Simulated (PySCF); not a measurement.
```yaml
atoms:
  - { symbol: C, position_ang: [-0.6631, -0.0377, -0.0138] }
  - { symbol: C, position_ang: [0.6653, 0.0388, -0.0006] }
  - { symbol: H, position_ang: [-1.2913, 0.8473, 0.1272] }
  - { symbol: H, position_ang: [-1.1826, -0.9888, -0.1659] }
  - { symbol: H, position_ang: [1.2934, -0.8461, -0.1415] }
  - { symbol: H, position_ang: [1.1847, 0.9899, 0.1516] }
```

Geometry: PBE0-D3(BJ)/def2-SVP.

The calculation used PySCF 2.14.0, density-fitted response routines, DFT single point, gas phase, functional PBE0.

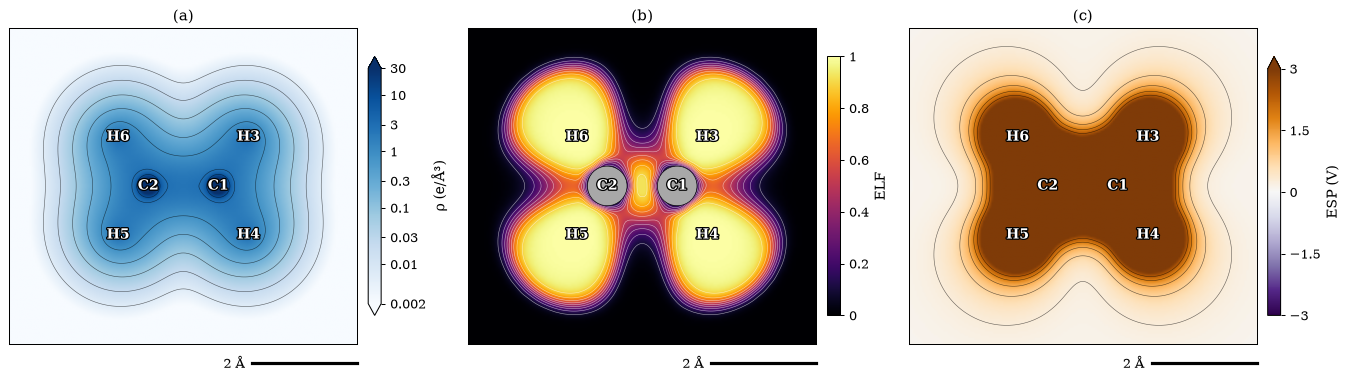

C₂H₄ (SMILES C=C). (a) total electron density; (b) electron localisation function; (c) molecular electrostatic potential on the molecular plane. Grey discs cover the atomic cores in the ELF map.

### What do the fields say about this system?

The plane passes through C and H nuclei.
C–C (1.33 Å): the density is about 2.3 e/Å³ at the midpoint; the ELF peaks at about 0.90 between the atoms (a short, multiple covalent bond).
C–H (1.09 Å): the density is about 2 e/Å³ at the midpoint; the ELF climbs to about 1 towards the hydrogen, as it does in any bond to H; a covalent bond by its length.
The potential has no marked negative region in this plane.

Cost: the PySCF run behind this (6 atoms in its input) needed 1.5 s of wall time on one thread of Arm Neoverse V1, with a peak memory of 0.35 GiB. The host was shared, so the time is rough.
